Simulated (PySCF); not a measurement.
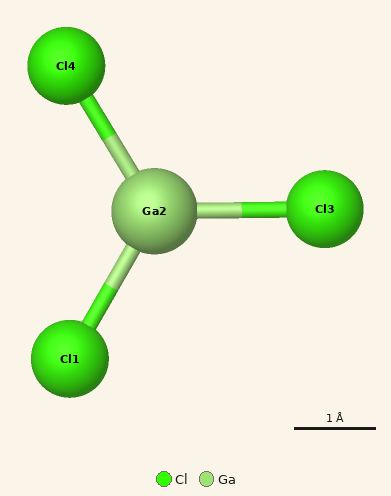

Figure 1. The input geometry of the first run (ball-and-stick view, seen on its broad side; atoms are numbered from 1 in the order of the input). Sticks mark near contacts.

## Two runs on GaCl₃

System: GaCl₃ (trichlorogallium), SMILES [Cl][Ga]([Cl])[Cl].
Method of the first run: TDDFT PBE0/aug-cc-pVDZ, vertical, gas phase, core orbitals frozen in the response (PySCF 2.14.0).

The geometry comes from this level: PBE0-D3(BJ)/def2-SVP. Text and figures count atoms from 1; the logs count them from 0 in places.

**The input, the first run**
```
{"job": {"kind": "uv", "xc": "PBE0", "basis": "aug-cc-pVDZ"}, "charge": 0, "multiplicity": 1}
Cl    -1.739709    -1.578811    -0.077141
Ga    -0.304597    -0.020318    -0.075135
Cl     1.768024    -0.466169    -0.069951
Cl    -0.972942     1.990520    -0.074633
```

The first line tells a small driver script what to run in PySCF; the rest is the geometry in Å.

Command:
```bash
OMP_NUM_THREADS=1 python <driver script> task.json out
```

Hardware: 1 CPU thread, shared host.

**Output (the first run)**
```
coarse grid: 26368 points
cycle   1  E = -3304.8388548019  dE = -1.175e-01  |g| = 4.664e-01  |ddm| = 3.941e+00
cycle   2  E = -3304.7891723633  dE =  4.968e-02  |g| = 6.251e-01  |ddm| = 3.605e+00
cycle   3  E = -3304.9042302461  dE = -1.151e-01  |g| = 3.890e-02  |ddm| = 1.999e+00
cycle   4  E = -3304.9046472603  dE = -4.170e-04  |g| = 8.273e-03  |ddm| = 6.777e-02
cycle   5  E = -3304.9046683828  dE = -2.112e-05  |g| = 1.449e-03  |ddm| = 2.180e-02
cycle   6  E = -3304.9046688693  dE = -4.864e-07  |g| = 1.571e-04  |ddm| = 4.159e-03
final grid: 48528 points
cycle   7  E = -3304.9045873012  dE = -8.537e-09  |g| = 1.391e-04  |ddm| = 1.114e-03
cycle   8  E = -3304.9045872970  dE =  4.176e-09  |g| = 1.829e-04  |ddm| = 8.468e-04
cycle   9  E = -3304.9045873072  dE = -1.016e-08  |g| = 6.719e-06  |ddm| = 4.954e-04
cycle  10  E = -3304.9045873072  dE = -1.182e-11  |g| = 1.627e-06  |ddm| = 2.151e-05
converged SCF energy = -3304.9045873072

Static polarisability (au): isotropic 66.448, principal 48.721 75.019 75.603

Singlet excitations
state   eV       nm        f      main configurations
  1   5.8496    212.0   0.00004   H->L 0.99
  2   6.1139    202.8   0.00000   H-1->L 0.99
  3   6.1266    202.4   0.00000   H-2->L 0.99
  4   6.2754    197.6   0.04887   H-3->L 0.93
  5   6.2886    197.2   0.04937   H-4->L 0.93
  6   6.4238    193.0   0.00000   H->L+1 1.00
  7   6.7542    183.6   0.00000   H-3->L+1 1.00
  8   6.7614    183.4   0.00000   H-4->L+1 1.00
  9   6.9008    179.7   0.05401   H-5->L 0.99
 10   7.0154    176.7   0.05713   H-1->L+1 0.84, H-6->L 0.11

Triplet excitations (Tamm-Dancoff, eV): 5.4975 5.7848 5.7926 5.7933
```

The input of the second run differs as follows (lines with − go, lines with + come):
```diff
-"basis": "aug-cc-pVDZ"
+"basis": "aug-cc-pVTZ"
```

Predict how the results change.

The total energy of the second run is 72.0 kcal/mol lower, which measures the change of settings and not a stability. The LUMO goes from −2.25 to −2.16 eV. The lowest excitation goes from 5.85 to 5.93 eV. The strongest computed line goes from 7.02 to 6.96 eV (the strongest in each run, whichever transition that is). The number of SCF iterations is the same. The basis functions go from 117 to 209.

**Output (the second run)**
```
coarse grid: 26368 points
cycle   1  E = -3304.9312914561  dE = -1.199e-01  |g| = 6.763e-01  |ddm| = 6.236e+00
cycle   2  E = -3304.8431677639  dE =  8.812e-02  |g| = 9.466e-01  |ddm| = 8.091e+00
cycle   3  E = -3305.0183506543  dE = -1.752e-01  |g| = 6.261e-02  |ddm| = 5.736e+00
cycle   4  E = -3305.0192062320  dE = -8.556e-04  |g| = 2.199e-02  |ddm| = 1.878e-01
cycle   5  E = -3305.0193513045  dE = -1.451e-04  |g| = 1.135e-03  |ddm| = 7.756e-02
cycle   6  E = -3305.0193516613  dE = -3.568e-07  |g| = 4.908e-04  |ddm| = 5.422e-03
final grid: 48528 points
cycle   7  E = -3305.0192600853  dE = -4.289e-08  |g| = 4.094e-04  |ddm| = 3.764e-03
cycle   8  E = -3305.0192600959  dE = -1.058e-08  |g| = 3.344e-04  |ddm| = 1.983e-03
cycle   9  E = -3305.0192601162  dE = -2.030e-08  |g| = 1.967e-05  |ddm| = 9.269e-04
cycle  10  E = -3305.0192601163  dE = -8.640e-11  |g| = 2.414e-06  |ddm| = 4.412e-05
converged SCF energy = -3305.0192601163

Static polarisability (au): isotropic 67.868, principal 50.585 76.225 76.795

Singlet excitations
state   eV       nm        f      main configurations
  1   5.9293    209.1   0.00004   H->L 0.99
  2   6.1825    200.5   0.00000   H-1->L 0.99
  3   6.1945    200.2   0.00000   H-2->L 0.99
  4   6.3266    196.0   0.05020   H-3->L 0.93
  5   6.3400    195.6   0.05066   H-4->L 0.93
  6   6.4666    191.7   0.00000   H->L+1 1.00
  7   6.7658    183.3   0.00000   H-3->L+1 0.99
  8   6.7734    183.0   0.00000   H-4->L+1 0.99
  9   6.9563    178.2   0.05647   H-5->L 0.99
 10   7.0405    176.1   0.05623   H-1->L+1 0.84, H-6->L 0.11

Triplet excitations (Tamm-Dancoff, eV): 5.5791 5.8421 5.8547 5.8554
```

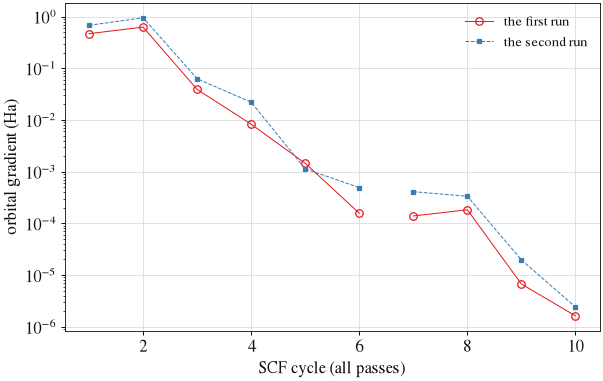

Figure 2. Convergence of the two runs: orbital gradient against the SCF cycle. A break in a curve parts two SCF passes (coarse and final grid). The first run takes 10 cycles in all, and the second run takes 10.

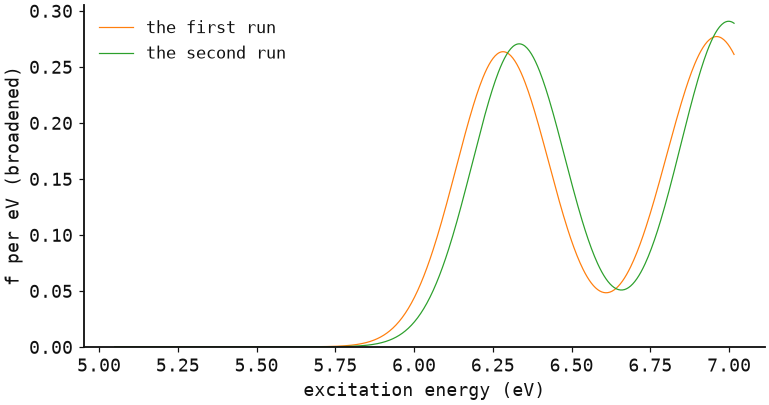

Figure 3. Absorption of the two runs from their computed states, each broadened by a Gaussian of 0.35 eV full width; the range ends where the shorter list of states ends.

**The two runs side by side**

| quantity | the first run | the second run |
| --- | --- | --- |
| outcome | converged | converged |
| total energy (hartree) | −3304.904587 | −3305.019260 |
| HOMO (eV) | −9.50 | −9.51 |
| LUMO (eV) | −2.25 | −2.16 |
| dipole moment (D) | 0.05 | 0.05 |
| lowest excitation (eV) | 5.85 | 5.93 |
| SCF iterations | 10 | 10 |
| strongest computed line (eV) | 7.02 | 6.96 |
| basis functions | 117 | 209 |
| wall time (shared host) | 6.2 s | 15 s |

For both runs: Spin–orbit coupling is left out, which matters for the heavy atoms.

Hardware for the timed runs behind this: one thread of Arm Neoverse V2. The machines were shared with other jobs.
